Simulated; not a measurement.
**Run report: SnGePbC, density-of-states calculation (part 1 of 2)**

The run: density-of-states calculation of SnGePbC (P1, 24 atoms in the cell). Method and program: DFT PBEsol, scalar-relativistic, plane waves, PAW, no spin polarisation.

The structure was built on a prototype by a generator; it need not be a known phase. It belongs to a series of runs on one base structure; here: elements placed on the diamond lattice with unlike neighbours, relaxed. Figures and captions count atoms from 1; the log counts them from 0 in places.

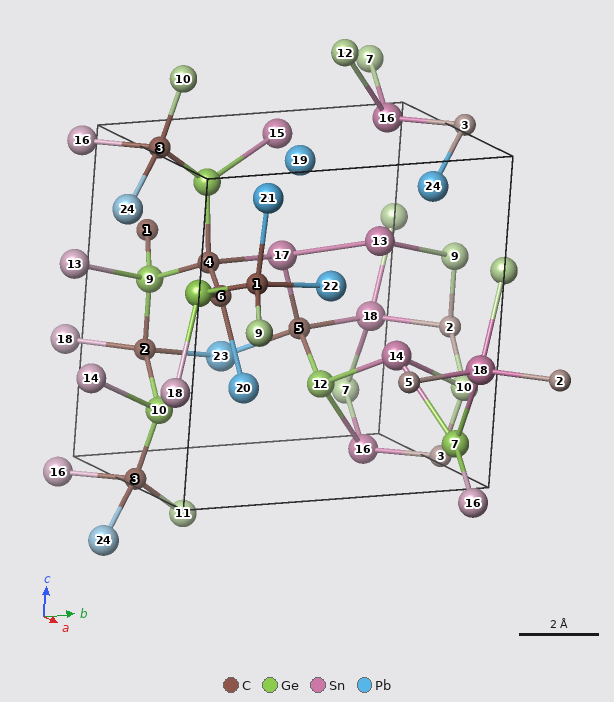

*The structure (ball-and-stick view of the cell of the calculation, set on other vectors, seen slightly off an axis; neighbours outside the cell are drawn fainter; atoms are numbered from 1 in the order of the input). An atom can appear more than once, as a periodic image.*

### Key numbers

```csv
quantity,value
outcome,converged
space group (tolerance 0.01 Å),P1 (1)
electrons treated,276
free energy,−133214.4999 eV
Fermi energy,9.979 eV
gap on the k-point mesh,none (metallic)
pressure,0.05 GPa
largest force (length of the vector),0.299 eV/Å
hardware,"4 threads of Arm Neoverse V1, 24 GiB of memory available, shared host"
wall time,5.1 min (CPU time 20 min)
peak memory,3.6 GiB
```

### Remarks

Spin–orbit coupling is left out, which matters for Pb.

### Input file
```yaml
crystal:
  lattice:
    - [-6.784586, -6.53882, -0.234656]
    - [0.59206, 6.181416, 4.822348]
    - [-5.809491, 5.32907, -4.562062]
  atoms:
    - { symbol: C, position: [0.9569601475, 0.1616780128, 0.6624746109] }
    - { symbol: C, position: [0.1997349329, 0.3341400054, 0.3464491844] }
    - { symbol: C, position: [0.4200243306, 0.4717464463, 0.9971935582] }
    - { symbol: C, position: [0.3808580487, 0.6361486508, 0.629806884] }
    - { symbol: C, position: [0.17981225, 0.8253328248, 0.3714781275] }
    - { symbol: C, position: [0.5585264151, 0.7947402019, 0.5593102092] }
    - { symbol: Ge, position: [0.8762702338, 0.8027917068, 0.1167718903] }
    - { symbol: Ge, position: [0.7896391366, 0.8667768096, 0.6154324914] }
    - { symbol: Ge, position: [0.20909086, 0.3385478062, 0.5604412478] }
    - { symbol: Ge, position: [0.4275090441, 0.5384708733, 0.2015139495] }
    - { symbol: Ge, position: [0.3253610098, 0.5774769264, 0.8635087642] }
    - { symbol: Ge, position: [0.4134190599, 0.0552040183, 0.2419474055] }
    - { symbol: Sn, position: [0.4079660864, 0.2123791485, 0.6611065164] }
    - { symbol: Sn, position: [0.6250182533, 0.4305786121, 0.3507288051] }
    - { symbol: Sn, position: [0.0514134481, 0.6258634593, 0.9437844373] }
    - { symbol: Sn, position: [0.2572923828, 0.1132256893, 0.0058566248] }
    - { symbol: Sn, position: [0.2106914278, 0.770163828, 0.6026039264] }
    - { symbol: Sn, position: [0.0257690891, 0.9613024497, 0.3631941725] }
    - { symbol: Pb, position: [0.5338067344, 0.0087343017, 0.9481717142] }
    - { symbol: Pb, position: [0.6558530364, 0.9540216631, 0.2924953194] }
    - { symbol: Pb, position: [0.9408960799, 0.1672960988, 0.916863729] }
    - { symbol: Pb, position: [0.8083735547, 0.3125970106, 0.6112348794] }
    - { symbol: Pb, position: [0.036124275, 0.4847694931, 0.2775777508] }
    - { symbol: Pb, position: [0.690545097, 0.5509569711, 0.8683745644] }
basis:
  ecutwfc: 420
kpoints:
  mp_grid: { grid: [5, 5, 4] }
hamiltonian:
  xc: pbesol
scf:
  occupations: { method: gaussian, width: 0.1 }
  n_extra_bands: 12
output:
  forces: true
  stress: true
  eigenvalues: true
  populations: true
  dos:
    method: { smearing: { sigma: 0.1, scheme: gaussian } }
    projected: true
    de: 0.02
  write_density: true
  write_potential: true
  elf: true
  volumetric_format: npy
```

Launch command:
```bash
dft run input.yaml --threads 4 --pin off --max-ram 9216MiB --backend cpu --events-out ev --progress --plain --runs-dir out
```

### The program's output
```
scf.n_extra_bands = 12 over 138 filled bands (N_el = 276.0): the run solves 150 bands
Engine: dft, aarch64-unknown-linux-gnu
Pseudopotentials: kind: paw
Pseudopotential: C, paw, valence charge 4, recommended cutoff 420 eV (normal), C.paw
Pseudopotential: Ge, paw, valence charge 14, recommended cutoff 420 eV (normal), Ge.paw
Pseudopotential: Sn, paw, valence charge 14, recommended cutoff 420 eV (normal), Sn.paw
Pseudopotential: Pb, paw, valence charge 14, recommended cutoff 420 eV (normal), Pb.paw
Functional definition: PBEsol
  exchange = pbesol_x
  correlation = pbesol_c
Crystal: 24 atoms, lattice volume = 522.039 Å³
Basis set: ecut = 420 eV, 10193 PW (Γ), exchange–correlation on 128×108×128 points (8 copies of the dense FFT grid, shifted against one another)
Bands: 150, of which v1, the nominal top of the filled ones, is band 138 counted from 1 (137 counted from 0)
Symmetry: 1 space group operations
Space group: P1 (ITA 1), of the structure as read, at distance tolerance 8.1e-5 Å
k-points: 51 of 100 (time reversal used)
Non-local potential: C, projectors of the file, l = 0: 2, l = 1: 2, l = 2: 1
Non-local potential: Ge, projectors of the file, l = 0: 2, l = 1: 2, l = 2: 3, l = 3: 1
Non-local potential: Sn, projectors of the file, l = 0: 2, l = 1: 2, l = 2: 2, l = 3: 2
Non-local potential: Pb, projectors of the file, l = 0: 2, l = 1: 2, l = 2: 2, l = 3: 2
PAW form: soft (Blöchl's): semilocal exchange-correlation on the pseudo side does not see the compensation charge
PAW frozen core: C, regenerated for the run's functional, and the local potential with it (the file was generated under x = pbe(κ = 0.804, μ = 0.2195149727645171), c = pbe(β = 0.06672455060314922))
PAW frozen core: Ge, regenerated for the run's functional, and the local potential with it (the file was generated under x = pbe(κ = 0.804, μ = 0.2195149727645171), c = pbe(β = 0.06672455060314922))
PAW frozen core: Sn, regenerated for the run's functional, and the local potential with it (the file was generated under x = pbe(κ = 0.804, μ = 0.2195149727645171), c = pbe(β = 0.06672455060314922))
PAW frozen core: Pb, regenerated for the run's functional, and the local potential with it (the file was generated under x = pbe(κ = 0.804, μ = 0.2195149727645171), c = pbe(β = 0.06672455060314922))
PAW one-centre angular grid: C, 110 points (default); XC on 64 Gauss nodes
PAW one-centre angular grid: Ge, 590 points (default); XC on 64 Gauss nodes
PAW one-centre angular grid: Sn, 590 points (default); XC on 64 Gauss nodes
PAW one-centre angular grid: Pb, 590 points (default); XC on 64 Gauss nodes
Initial density: superposition of atomic densities (neutral atoms: chi_scale 0, normalization atom), corrected by the library's trained network
Initial wavefunctions: pseudopotential atomic-orbital guess
Functional: x = pbesol(κ = 0.804, μ = 0.12345679012345678), c = pbesol(β = 0.046)
SCF iter   1: F=—  HF=-133214.615149 eV  |F-HF|=—  |Δ(HF+E_count)|=         —  Δρ=7.12e-3  dr2=6.41e-1  ethr=1.77e-3  ⟨swp⟩=6.0  Hψ=31565  notcnv=0
preconditioner: auto → Kerker (q_TF=auto, 2.453 Å⁻¹)  [metal: Δε(μ)=0.015 eV  Ē_g=16.846 eV  σ=0.100 eV  W_gap=0.08  n_scr=126 (ndim 8)  ℏωp=27.0 eV  f_vac=0.006  D(μ)=9.02/eV (n_scr^D=54)]
SCF iter   2: F=—  HF=-133214.514698 eV  |F-HF|=—  |Δ(HF+E_count)|=   1.00e-1  Δρ=2.37e-3  dr2=8.77e-2  ethr=2.32e-4  ⟨swp⟩=1.5  Hψ=9492  notcnv=0  defer=6
SCF iter   3: F=—  HF=-133214.503014 eV  |F-HF|=—  |Δ(HF+E_count)|=   1.17e-2  Δρ=9.55e-4  dr2=1.78e-2  ethr=3.18e-5  ⟨swp⟩=2.0  Hψ=8740  notcnv=0  defer=6
SCF iter   4: F=—  HF=-133214.500439 eV  |F-HF|=—  |Δ(HF+E_count)|=   2.58e-3  Δρ=3.73e-4  dr2=2.51e-3  ethr=6.43e-6  ⟨swp⟩=2.0  Hψ=8806  notcnv=0  defer=6
SCF iter   5: F=—  HF=-133214.500033 eV  |F-HF|=—  |Δ(HF+E_count)|=   4.06e-4  Δρ=1.72e-4  dr2=3.93e-4  ethr=9.08e-7  ⟨swp⟩=2.0  Hψ=14528  notcnv=0  defer=6
SCF iter   6: F=—  HF=-133214.499983 eV  |F-HF|=—  |Δ(HF+E_count)|=   4.94e-5  Δρ=8.20e-5  dr2=9.40e-5  ethr=1.42e-7  ⟨swp⟩=2.0  Hψ=14521  notcnv=0  defer=6
SCF iter   7: F=—  HF=-133214.499881 eV  |F-HF|=—  |Δ(HF+E_count)|=   1.02e-4  Δρ=3.19e-5  dr2=1.23e-5  ethr=3.41e-8  ⟨swp⟩=2.0  Hψ=14674  notcnv=0  defer=104
SCF iter   8: F=—  HF=-133214.499881 eV  |F-HF|=—  |Δ(HF+E_count)|=   2.95e-7  Δρ=1.55e-5  dr2=2.32e-6  ethr=4.46e-9  ⟨swp⟩=2.0  Hψ=14537  notcnv=0  defer=109
SCF iter   9: F=—  HF=-133214.499881 eV  |F-HF|=—  |Δ(HF+E_count)|=   1.95e-7  Δρ=7.45e-6  dr2=6.34e-7  ethr=8.40e-10  ⟨swp⟩=2.0  Hψ=14379  notcnv=0  defer=109
SCF iter  10: F=—  HF=-133214.499881 eV  |F-HF|=—  |Δ(HF+E_count)|=   2.96e-8  Δρ=3.09e-6  dr2=1.20e-7  ethr=2.30e-10  ⟨swp⟩=2.0  Hψ=13968  notcnv=0  defer=109
SCF iter  11: F=-133214.499881 eV  HF=-133214.499881 eV  |F-HF|=1.10e-8  |Δ(HF+E_count)|=   1.57e-9  Δρ=1.27e-6  dr2=1.85e-8  ethr=3.62e-11  ⟨swp⟩=15.1  Hψ=62812  notcnv=0
SCF 1 converged in 11 iterations: F = -133214.499881 eV  dr2 = 1.85e-8
  greatest PAW one-centre occupation: 0.998 electrons in one spin orbital (limit 2), on the Ge atom at site 8 (counted from 0), in its partial waves of l = 2
```

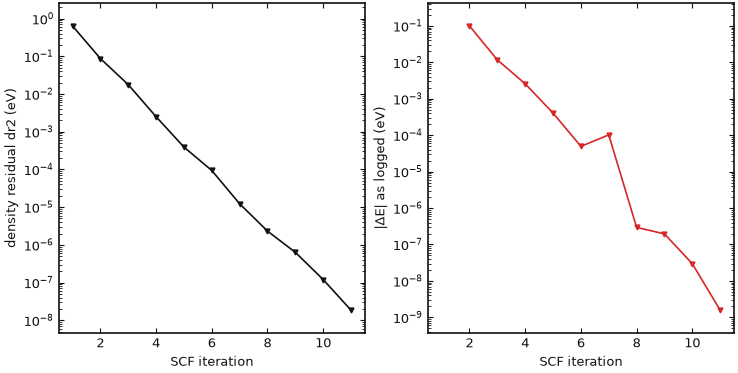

*Convergence of the self-consistent field: density residual dr2 and size of the energy change against the SCF iteration.*

The residual falls at every step.

```
SCF converged after 11 iterations
Free energy (F): -133214.499881 eV
Harris-Foulkes:  -133214.499881 eV  (|F-HF|=1.10e-8)
Internal energy: -133214.452749 eV  (E = F + TS)
E sigma→0 (E₀):  -133214.476315 eV
Entropy (-TS):   -0.047132 eV (-1.964 meV/atom)
Fermi energy:    9.978575 eV
--- Per-component energies (eV) ---
  E_band       = -1550.142914
  E_kinetic    = 4044.653222
  E_local      = -27130.928444  (includes V_loc(G=0)·N_el)
  E_nonlocal   = 4610.503852
  E_hartree    = 12550.280175
  E_xc         = -4319.680406
  E_vxc        = -2115.006951  (∫ρ·V_xc dr)
  E_paw        = -98370.919946  (= ΣΔE_a)
  E_vpaw       = -6059.930822  (= ΣTr[D̂ρ^β])
  E_aug_tail   = 0.002035  (compensation charges beyond the density's cutoff)
  E_ewald      = -24606.079196
  E_core_change = 7.715959  (= ΣΔE_core)
  E_smearing   = -0.047132  (= −TS)
  E_closure    = -0.000000  (closes the sum)
  Σ components = -133214.499881   (vs F -133214.499881, Δ=0.00e0)
--- Forces (eV/Å), atoms counted from 1 ---
  atom   1  C      0.02448307     0.04299071     0.01135726
  atom   2  C      0.02156100    -0.06001563     0.15343433
  atom   3  C     -0.07189240     0.09266208    -0.04378708
  atom   4  C     -0.01919984     0.03503109    -0.01191900
  atom   5  C     -0.05923034    -0.05952764     0.04469490
  atom   6  C     -0.04349996    -0.04377802     0.10679260
  atom   7  Ge     0.05257957    -0.05593431    -0.06904660
  atom   8  Ge     0.01346405     0.05953835     0.00195798
  atom   9  Ge    -0.00645533     0.03480268    -0.06175537
  atom  10  Ge     0.13140598    -0.08709359    -0.25400879
  atom  11  Ge     0.00750746     0.04319084    -0.01738654
  atom  12  Ge     0.21351951     0.12591935    -0.02785466
  atom  13  Sn    -0.05734902     0.09452619    -0.12025539
  atom  14  Sn    -0.10051360    -0.13155355     0.11960153
  atom  15  Sn    -0.00677896    -0.00869993     0.04052210
  atom  16  Sn     0.12491818    -0.00140746     0.10452882
  atom  17  Sn     0.01495844     0.04963093    -0.00830902
  atom  18  Sn    -0.06597236    -0.00957620     0.13662652
  atom  19  Pb     0.05502952    -0.00722295     0.01987090
  atom  20  Pb    -0.20640492    -0.03439901    -0.06944877
  atom  21  Pb    -0.07058068     0.00298016    -0.05052984
  atom  22  Pb    -0.01870705    -0.02463339     0.03294286
  atom  23  Pb     0.01957054    -0.00885750    -0.01437510
  atom  24  Pb     0.04761728    -0.04856266    -0.02368313
  max |Σ_I F_I| component: 3.01e-5 eV/Å
--- Stress (GPa, compression-positive) ---
        0.328411       0.181283      -0.056263
        0.181283      -0.189052       0.006854
       -0.056263       0.006854       0.019346
  P = ⅓ Tr σ = 0.0529 GPa (0.529 kbar)
--- Band table (eV; the first three rows and the last of 51) ---
  k-point 0: bands = ["-14.7545", "-14.7483", "-14.7449", "-14.7296", "-14.7153", "-14.6978", "-14.6900", "-14.6859", "-14.6725", "-14.6582", "-14.6368", "-14.6314", "-14.6286", "-14.6087", "-14.6003", "-14.5982", "-14.5960", "-14.5885", "-14.5813", "-14.5756", "-14.5561", "-14.5548", "-14.5486", "-14.5457", "-14.5365", "-14.5264", "-14.5236", "-14.5058", "-14.4939", "-14.4847", "-11.5706", "-11.5400", "-11.5310", "-11.5217", "-11.5119", "-11.5074", "-11.5067", "-11.4978", "-11.4859", "-11.4775", "-11.4544", "-11.4522", "-11.4450", "-11.4388", "-11.4269", "-11.4188", "-11.4074", "-11.3993", "-11.3881", "-11.3566", "-11.3550", "-11.3060", "-11.3039", "-11.2839", "-11.2759", "-11.2137", "-11.2101", "-11.2003", "-11.1938", "-11.1489", "-7.1163", "-7.0894", "-7.0621", "-7.0444", "-7.0264", "-6.9750", "-6.9369", "-6.9165", "-6.8804", "-6.8751", "-6.8511", "-6.8416", "-6.8327", "-6.8215", "-6.8124", "-6.8004", "-6.7904", "-6.7884", "-6.7821", "-6.7776", "-6.7611", "-6.7519", "-6.7484", "-6.7426", "-6.7269", "-6.7122", "-6.6960", "-6.6904", "-6.6873", "-6.6572", "-4.8318", "-3.1163", "-2.3887", "-2.0812", "-1.6536", "-0.8374", "-0.0405", "0.3990", "0.6365", "0.7210", "1.0120", "1.4395", "1.5586", "1.7635", "2.0854", "2.2001", "2.3482", "2.6945", "3.3649", "3.5190", "3.6376", "4.0036", "4.6533", "5.1206", "5.5259", "5.6786", "5.8747", "6.0597", "6.3396", "6.6793", "6.8544", "7.0167", "7.2247", "7.3954", "7.4897", "7.6094", "7.8176", "8.0135", "8.1028", "8.2944", "8.3698", "8.5174", "8.6239", "8.9260", "9.1677", "9.4221", "9.5985", "9.8387", "10.2928", "10.4926", "10.6203", "10.8270", "10.8741", "11.0493", "11.2471", "11.5914", "11.7703", "11.9196", "12.0166", "12.1687"]
```
